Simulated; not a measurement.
# Emission and its phonon sideband, S = 4.8

A model of a colour centre with displaced harmonic modes; the modes are chosen for illustration and stand for no material. The left panel shows three vibrations and how strongly an electronic transition excites each, the right one the spectrum that follows at 4 K. The transition without any vibration lies at 4.154 eV (dashed).

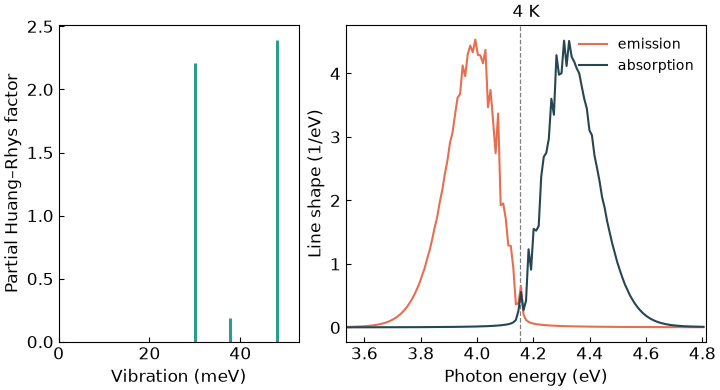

The Huang–Rhys factors add up to 4.79, the mean number of quanta that the transition leaves behind at low temperature. The mode at 48.1 meV carries the largest part of the relaxation energy, which is 0.19 eV in all. At absolute zero the zero-phonon line has a share exp(−4.79) = 0.0083 of the line shape, before the factor of the photon energy that emission and absorption add, so the spectrum is all sideband. Emission peaks at 3.994 eV and absorption at 4.309 eV, on either side of the zero-phonon line.

Unless a measurement is named, the values are calculated.

Measured cost: 0.28 s on 1 thread of Arm Neoverse N1, shared host (sum-sidebands (post-processing)).
